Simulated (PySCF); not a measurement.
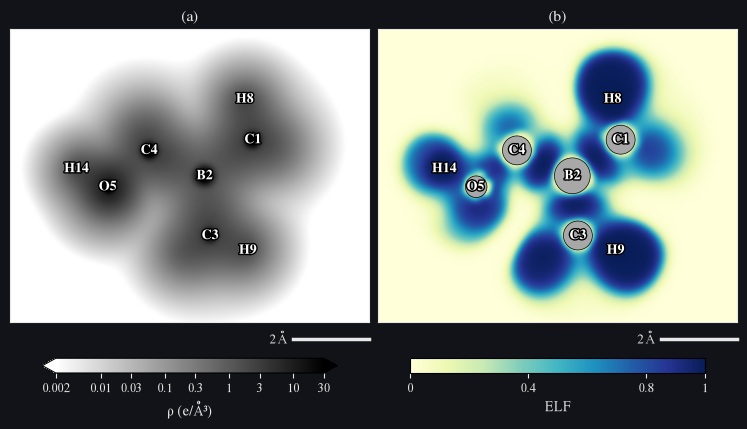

C3H9BO (SMILES CB(C)CO). (a) total electron density; (b) electron localisation function on the plane of atoms C4, O5 and H14. Grey discs cover the atomic cores in the ELF map.

Geometry: GFN2-xTB.

Level of theory: PySCF 2.14.0, PBE0/def2-SVPD, SCF density, gas phase.

Input

```
{"job": {"kind": "uv", "xc": "PBE0", "basis": "def2-SVPD", "nstates": 6, "ntriplets": 2}, "charge": 0, "multiplicity": 1}
C     -1.305375    -1.170554    -0.039869
B     -0.262477    -0.036109     0.288913
C     -0.720797     1.408647     0.691822
C      1.286346    -0.385353     0.218039
O      2.135466     0.735798     0.443626
H     -1.784352    -0.953978    -0.994560
H     -2.109554    -1.202370     0.692581
H     -0.875536    -2.166815    -0.114287
H     -1.750574     1.643609     0.434199
H     -0.625835     1.512654     1.773144
H     -0.067841     2.169601     0.271739
H      1.519007    -0.834096    -0.761316
H      1.507916    -1.170230     0.959917
H      3.052928     0.448723     0.393911
```

Launched as:

```sh
OMP_NUM_THREADS=1 python probes_run.py task.json out
```

Q: What do the fields say about this system?

A:
- Atoms in the plane: C, B, O and H.
- C–O (1.42 Å): ρ at the midpoint is about 2 e/Å³, with its minimum of 1.7 e/Å³ about 0.5 Å from C; the ELF peaks at about 0.90 between the atoms: a shared but strongly polarised pair.
- C–B (1.57 Å): ρ at the midpoint is about 1.4 e/Å³; the ELF peaks at about 1 between the atoms, as expected for a covalent bond.
- O–H (0.96 Å): the density is about 3.7 e/Å³ at the midpoint; the ELF climbs to about 1 towards the hydrogen, as it does in any bond to H (a covalent bond by its length).
- C–H (1.09 Å): ρ at the midpoint is about 1.9 e/Å³; the ELF climbs to about 1 towards the hydrogen: an ordinary covalent bond to hydrogen.
- The ELF also peaks beside O5, away from the bonds: lone-pair regions.

The TDDFT PBE0/def2-SVPD run behind this (14 atoms in its input) needed 20 s on one thread of Intel Xeon Platinum 8488C, with a peak memory of 0.73 GiB. The host was shared, so the time is rough.
